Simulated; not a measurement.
Geometry relaxation, with input and output: Si2H6O2

Si2H6O2, SMILES O[SiH2][SiH2]O, computed with r2SCAN/def2-SVP, RKS.

The geometry comes from this level: PBE0-D4/def2-TZVP. Figures and captions count atoms from 1; the log counts them from 0 in places.

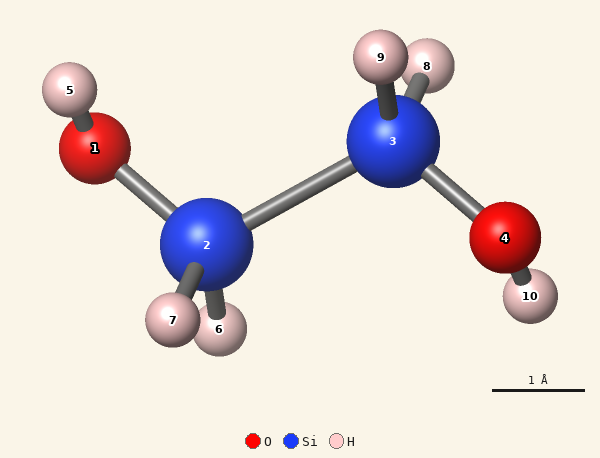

**Figure 1.** The structure as given in the input (ball-and-stick view, seen at a tilt; atoms are numbered from 1 in the order of the input). Bond lengths as drawn: H–O 0.96 Å, H–Si 1.49 Å, O–Si 1.66 Å and Si–Si 2.36 Å.

## The input
```yaml
crystal:
  periodic: [false, false, false]
  atoms:
    - {symbol: O, position_ang: [-1.023300, 1.887700, 1.029000]}
    - {symbol: Si, position_ang: [0.114300, 0.686000, 0.959700]}
    - {symbol: Si, position_ang: [-0.148600, -0.673600, -0.947700]}
    - {symbol: O, position_ang: [0.987200, -1.877000, -1.014900]}
    - {symbol: H, position_ang: [-1.013300, 2.545500, 0.332800]}
    - {symbol: H, position_ang: [-0.079100, -0.112900, 2.199100]}
    - {symbol: H, position_ang: [1.498300, 1.246700, 0.986300]}
    - {symbol: H, position_ang: [-1.533500, -1.232000, -0.975500]}
    - {symbol: H, position_ang: [0.047500, 0.124300, -2.187300]}
    - {symbol: H, position_ang: [0.975700, -2.534100, -0.318000]}
basis:
  gaussian:
    orbitals: def2-SVP
hamiltonian:
  xc: r2scan
relax: {}
```

Launch command:
```bash
dft run run.yaml --threads 1 --pin off --max-ram 3480MiB --events-out events.jsonl --progress --plain --runs-dir runs
```

## What the program printed
```
The last accepted step is kept in runs//last_step.txt (removed where the run ends without a failure and the disk answers)
Functional definition: r2SCAN
  name "r2SCAN"
  parameter k0 = 0.174
  parameter k1 = 0.065
  parameter a1 = 4.9479
  exchange = r2scan_x(k0 = k0, k1 = k1, a1 = a1)
  correlation = r2scan_c
1026 factors; their error is unknown
mean field evaluation 1: about -19929.0091 eV, gradient 6.8e1 eV
mean field evaluation 2: about -19903.1838 eV, gradient 1.3e2 eV
mean field evaluation 4: about -19936.9634 eV, gradient 2.6e0 eV
mean field evaluation 8: about -19936.9099 eV, gradient 2.2e-2 eV
mean field -19936.90990598 eV, -732.6679253220 hartree, gradient 6.0e-5 eV, S^2 0.000000; 0 other end points of the search recorded, 0 dependent functions left out
the calculation of the forces begins
reference -19936.90991654 eV, -732.6679257099 hartree; 25, 25 occupied and 69, 69 virtual orbitals, 1026 factors
relax step   1: F+E_penalty+E_count = -19936.90990598 eV  Δ(F+E_penalty+E_count) = +0.000e0 eV  max|allowed force component| = 4.705e-1 eV/Å  Δτ_max = 0.0000 Å  (24 SCF iters, accepted)
these checks for a lower state are left out or cut short: starts, cluster_reference, orbital_swaps, neighbouring_geometries, increment
1026 factors; their error is unknown
mean field evaluation 16: about -19936.9980 eV, gradient 2.2e-3 eV
mean field -19936.92389364 eV, -732.6684393589 hartree, gradient 1.1e-5 eV, S^2 0.000000; 0 other end points of the search recorded, 0 dependent functions left out
the calculation of the forces begins
reference -19936.92390422 eV, -732.6684397476 hartree; 25, 25 occupied and 69, 69 virtual orbitals, 1026 factors
relax step   2: F+E_penalty+E_count = -19936.92389364 eV  Δ(F+E_penalty+E_count) = -1.399e-2 eV  max|allowed force component| = 2.661e-1 eV/Å  Δτ_max = 0.0171 Å  (28 SCF iters, accepted)
these checks for a lower state are left out or cut short: starts, cluster_reference, orbital_swaps, neighbouring_geometries, increment
1026 factors; their error is unknown
mean field -19936.92801547 eV, -732.6685908332 hartree, gradient 8.9e-6 eV, S^2 0.000000; 0 other end points of the search recorded, 0 dependent functions left out
the calculation of the forces begins
reference -19936.92802605 eV, -732.6685912221 hartree; 25, 25 occupied and 69, 69 virtual orbitals, 1026 factors
relax step   3: F+E_penalty+E_count = -19936.92801547 eV  Δ(F+E_penalty+E_count) = -4.122e-3 eV  max|allowed force component| = 7.127e-2 eV/Å  Δτ_max = 0.0218 Å  (27 SCF iters, accepted)
these checks for a lower state are left out or cut short: starts, cluster_reference, orbital_swaps, neighbouring_geometries, increment
1026 factors; their error is unknown
mean field evaluation 32: about -19936.9288 eV, gradient 2.6e-5 eV
mean field -19936.92884301 eV, -732.6686212449 hartree, gradient 1.2e-5 eV, S^2 0.000000; 0 other end points of the search recorded, 0 dependent functions left out
the calculation of the forces begins
reference -19936.92885355 eV, -732.6686216323 hartree; 25, 25 occupied and 69, 69 virtual orbitals, 1026 factors
relax step   4: F+E_penalty+E_count = -19936.92884301 eV  Δ(F+E_penalty+E_count) = -8.275e-4 eV  max|allowed force component| = 7.256e-2 eV/Å  Δτ_max = 0.0175 Å  (28 SCF iters, accepted)
these checks for a lower state are left out or cut short: starts, cluster_reference, orbital_swaps, neighbouring_geometries, increment
1026 factors; their error is unknown
mean field -19936.92934762 eV, -732.6686397889 hartree, gradient 1.1e-5 eV, S^2 0.000000; 0 other end points of the search recorded, 0 dependent functions left out
the calculation of the forces begins
reference -19936.92935816 eV, -732.6686401765 hartree; 25, 25 occupied and 69, 69 virtual orbitals, 1026 factors
relax step   5: F+E_penalty+E_count = -19936.92934762 eV  Δ(F+E_penalty+E_count) = -5.046e-4 eV  max|allowed force component| = 2.437e-2 eV/Å  Δτ_max = 0.0103 Å  (28 SCF iters, accepted)
these checks for a lower state are left out or cut short: starts, cluster_reference, orbital_swaps, neighbouring_geometries, increment
1026 factors; their error is unknown
mean field -19936.92947916 eV, -732.6686446231 hartree, gradient 2.7e-5 eV, S^2 0.000000; 0 other end points of the search recorded, 0 dependent functions left out
the calculation of the forces begins
reference -19936.92948971 eV, -732.6686450106 hartree; 25, 25 occupied and 69, 69 virtual orbitals, 1026 factors
relax step   6: F+E_penalty+E_count = -19936.92947916 eV  Δ(F+E_penalty+E_count) = -1.315e-4 eV  max|allowed force component| = 1.341e-2 eV/Å  Δτ_max = 0.0063 Å  (21 SCF iters, accepted)
these checks for a lower state are left out or cut short: starts, cluster_reference, orbital_swaps, neighbouring_geometries, increment
1026 factors; their error is unknown
mean field -19936.92952048 eV, -732.6686461415 hartree, gradient 1.1e-5 eV, S^2 0.000000; 0 other end points of the search recorded, 0 dependent functions left out
the calculation of the forces begins
reference -19936.92953102 eV, -732.6686465289 hartree; 25, 25 occupied and 69, 69 virtual orbitals, 1026 factors
relax step   7: F+E_penalty+E_count = -19936.92952048 eV  Δ(F+E_penalty+E_count) = -4.132e-5 eV  max|allowed force component| = 1.789e-3 eV/Å  Δτ_max = 0.0062 Å  (28 SCF iters, accepted)
1026 factors; their error is unknown
mean field evaluation 64: about -19936.9295 eV, gradient 1.4e-1 eV
```

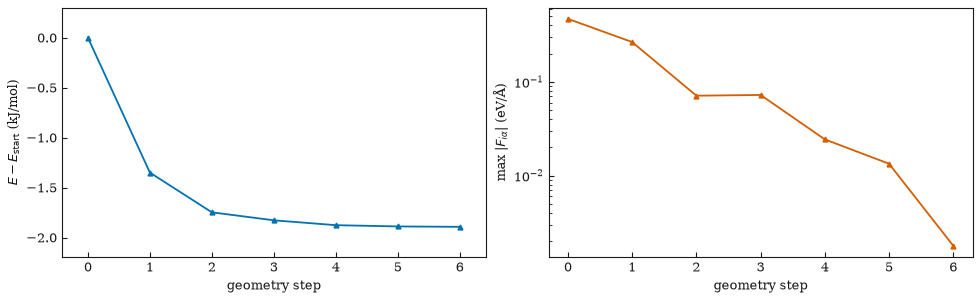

**Figure 2.** Progress of the relaxation, step by step (the first geometry is step 0 here and step 1 in the log).

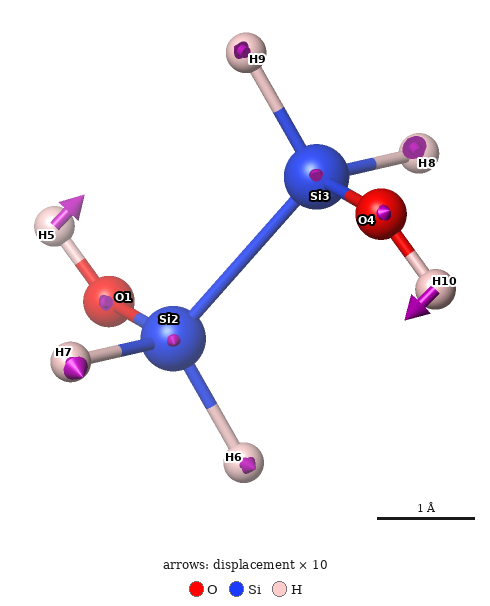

**Figure 3.** The starting structure with the displacements as pink arrows, magnified 10 times (ball-and-stick view, seen at a tilt). The two geometries are laid on each other by the best rigid fit. Over 6 geometry steps the energy falls by 1.89 kJ/mol. The largest force component goes from 0.47 to 0.0018 eV/Å. The largest moves after the best rigid fit, 0.046 Å, are those of H5 and H10. By element the largest moves are H 0.046 Å, O 0.015 Å, Si 0.011 Å. Among the contacts that change: O1–Si2 1.656 → 1.678 Å, Si2–H7 1.494 → 1.502 Å, O1–H5 0.958 → 0.964 Å, Si2–H6 1.487 → 1.493 Å. (Atoms are counted from 1 in the order of the input.)

```
mean field -19936.92952048 eV, -732.6686461415 hartree, gradient 1.1e-5 eV, S^2 0.000000; 1 other end points of the search recorded, 0 dependent functions left out
the calculation of the forces begins
reference -19936.92953102 eV, -732.6686465289 hartree; 25, 25 occupied and 69, 69 virtual orbitals, 1026 factors
Total energy: -19936.92953102 eV, -732.6686465289 hartree
Atom 0 at    -1.027863     1.900088     1.035749 Å, force     0.000741    -0.001760     0.000698 eV/Å
Atom 1 at     0.122356     0.680836     0.963645 Å, force    -0.001663     0.000279    -0.000830 eV/Å
Atom 2 at    -0.157073    -0.668565    -0.951357 Å, force     0.001789    -0.000118     0.000999 eV/Å
Atom 3 at     0.992447    -1.888558    -1.022228 Å, force    -0.000828     0.001755    -0.000803 eV/Å
Atom 4 at    -1.032792     2.522128     0.299042 Å, force    -0.000126     0.000467    -0.001729 eV/Å
Atom 5 at    -0.072739    -0.129633     2.201719 Å, force     0.000213    -0.000951    -0.000021 eV/Å
Atom 6 at     1.522860     1.221589     0.993124 Å, force     0.001167    -0.000095    -0.000056 eV/Å
Atom 7 at    -1.557925    -1.208386    -0.981399 Å, force    -0.001097    -0.000025    -0.000013 eV/Å
Atom 8 at     0.039309     0.141291    -2.189624 Å, force    -0.000322     0.000879     0.000054 eV/Å
Atom 9 at     0.996620    -2.510189    -0.285169 Å, force     0.000126    -0.000432     0.001700 eV/Å
Dipole moment:    -0.000226     0.000210    -0.000051 e Å
```

## Trajectory as extended XYZ (Å, eV, eV/Å), 7 frames, from step=1 to step=7
```
10
Properties=species:S:1:pos:R:3:forces:R:3 step=1 energy=-19936.90991
O    -1.0233    1.8877    1.0290   -0.4689   0.2533   0.2346
Si    0.1143    0.6860    0.9597    0.2888  -0.3469  -0.0650
Si   -0.1486   -0.6736   -0.9477   -0.2900   0.3499   0.0648
O     0.9872   -1.8770   -1.0149    0.4705  -0.2580  -0.2324
H    -1.0133    2.5455    0.3328   -0.0020   0.2031  -0.2267
H    -0.0791   -0.1129    2.1991    0.0103  -0.0848   0.0776
H     1.4983    1.2467    0.9863    0.1695   0.0101   0.0051
H    -1.5335   -1.2320   -0.9755   -0.1695  -0.0103  -0.0053
H     0.0475    0.1243   -2.1873   -0.0103   0.0848  -0.0778
H     0.9757   -2.5341   -0.3180    0.0016  -0.2013   0.2251
10
Properties=species:S:1:pos:R:3:forces:R:3 step=2 energy=-19936.92389
O    -1.0316    1.8954    1.0278   -0.2487   0.1950   0.0941
Si    0.1147    0.6894    0.9598    0.2188  -0.2645  -0.0530
Si   -0.1490   -0.6770   -0.9477   -0.2195   0.2661   0.0526
O     0.9955   -1.8847   -1.0138    0.2496  -0.1969  -0.0934
H    -1.0252    2.5525    0.3248    0.0137   0.0331  -0.0689
H    -0.0749   -0.1237    2.1960   -0.0052   0.0013   0.0279
H     1.5117    1.2362    0.9872    0.0292   0.0111   0.0071
H    -1.5468   -1.2216   -0.9763   -0.0292  -0.0113  -0.0070
H     0.0431    0.1351   -2.1842    0.0051  -0.0012  -0.0279
H     0.9878   -2.5411   -0.3102   -0.0138  -0.0327   0.0685
10
Properties=species:S:1:pos:R:3:forces:R:3 step=3 energy=-19936.92802
O    -1.0315    1.8950    1.0280   -0.0612   0.0712   0.0316
Si    0.1206    0.6806    0.9652    0.0557  -0.0069  -0.0533
Si   -0.1551   -0.6682   -0.9531   -0.0557   0.0073   0.0533
O     0.9955   -1.8841   -1.0140    0.0613  -0.0713  -0.0318
H    -1.0328    2.5388    0.3097    0.0275  -0.0500   0.0111
H    -0.0692   -0.1248    2.2087   -0.0136   0.0040  -0.0260
H     1.5216    1.2248    0.9946   -0.0204  -0.0058  -0.0009
H    -1.5567   -1.2105   -0.9836    0.0205   0.0056   0.0010
H     0.0371    0.1363   -2.1968    0.0134  -0.0040   0.0260
H     0.9957   -2.5273   -0.2952   -0.0275   0.0498  -0.0109
10
Properties=species:S:1:pos:R:3:forces:R:3 step=4 energy=-19936.92884
O    -1.0328    1.8956    1.0343   -0.0089  -0.0300   0.0618
Si    0.1212    0.6814    0.9641    0.0247  -0.0361   0.0368
Si   -0.1557   -0.6690   -0.9519   -0.0250   0.0364  -0.0367
O     0.9970   -1.8845   -1.0205    0.0092   0.0294  -0.0614
H    -1.0250    2.5238    0.3053   -0.0132   0.0712  -0.0726
H    -0.0704   -0.1235    2.2086    0.0015  -0.0012  -0.0397
H     1.5211    1.2259    0.9952   -0.0108  -0.0004  -0.0093
H    -1.5562   -1.2119   -0.9839    0.0109   0.0003   0.0093
H     0.0379    0.1350   -2.1967   -0.0016   0.0012   0.0397
H     0.9881   -2.5121   -0.2909    0.0131  -0.0708   0.0722
10
Properties=species:S:1:pos:R:3:forces:R:3 step=5 energy=-19936.92935
O    -1.0307    1.9027    1.0371    0.0132  -0.0192  -0.0127
Si    0.1200    0.6830    0.9622    0.0048   0.0139   0.0243
Si   -0.1546   -0.6707   -0.9499   -0.0046  -0.0139  -0.0244
O     0.9950   -1.8915   -1.0233   -0.0133   0.0193   0.0127
H    -1.0317    2.5315    0.3059    0.0021  -0.0079   0.0022
H    -0.0741   -0.1279    2.2007    0.0013   0.0050  -0.0055
H     1.5203    1.2258    0.9909   -0.0074  -0.0031   0.0003
H    -1.5555   -1.2119   -0.9797    0.0074   0.0029  -0.0002
H     0.0415    0.1394   -2.1887   -0.0015  -0.0049   0.0055
H     0.9949   -2.5198   -0.2916   -0.0021   0.0079  -0.0022
10
Properties=species:S:1:pos:R:3:forces:R:3 step=6 energy=-19936.92948
O    -1.0300    1.8990    1.0348    0.0000   0.0029   0.0019
Si    0.1219    0.6812    0.9638   -0.0059   0.0029  -0.0133
Si   -0.1565   -0.6688   -0.9516    0.0059  -0.0028   0.0134
O     0.9943   -1.8877   -1.0211    0.0000  -0.0029  -0.0020
H    -1.0302    2.5263    0.3025    0.0009  -0.0048   0.0006
H    -0.0731   -0.1290    2.2021    0.0028  -0.0004  -0.0003
H     1.5214    1.2248    0.9916    0.0005  -0.0027   0.0037
H    -1.5565   -1.2111   -0.9802   -0.0004   0.0026  -0.0037
H     0.0402    0.1406   -2.1900   -0.0029   0.0004   0.0002
H     0.9936   -2.5145   -0.2884   -0.0008   0.0048  -0.0006
10
Properties=species:S:1:pos:R:3:forces:R:3 step=7 energy=-19936.92952
O    -1.0279    1.9001    1.0357    0.0007  -0.0018   0.0007
Si    0.1224    0.6808    0.9636   -0.0017   0.0003  -0.0008
Si   -0.1571   -0.6686   -0.9514    0.0018  -0.0001   0.0010
O     0.9924   -1.8886   -1.0222   -0.0008   0.0018  -0.0008
H    -1.0328    2.5221    0.2990   -0.0001   0.0005  -0.0017
H    -0.0727   -0.1296    2.2017    0.0002  -0.0010   0.0000
H     1.5229    1.2216    0.9931    0.0012  -0.0001  -0.0001
H    -1.5579   -1.2084   -0.9814   -0.0011   0.0000   0.0000
H     0.0393    0.1413   -2.1896   -0.0003   0.0009   0.0001
H     0.9966   -2.5102   -0.2852    0.0001  -0.0004   0.0017
```

## Summary

```tsv
quantity	value
outcome	converged
total energy	−732.668647 hartree
basis functions	94
largest force	0.002 eV/Å
SCF solution under orbital rotations	stable
dipole moment	0.00 D
hardware	1 thread of Intel Xeon (Granite Rapids), 96 GiB of memory available, shared host
wall time	20 s
peak memory	0.16 GiB
```
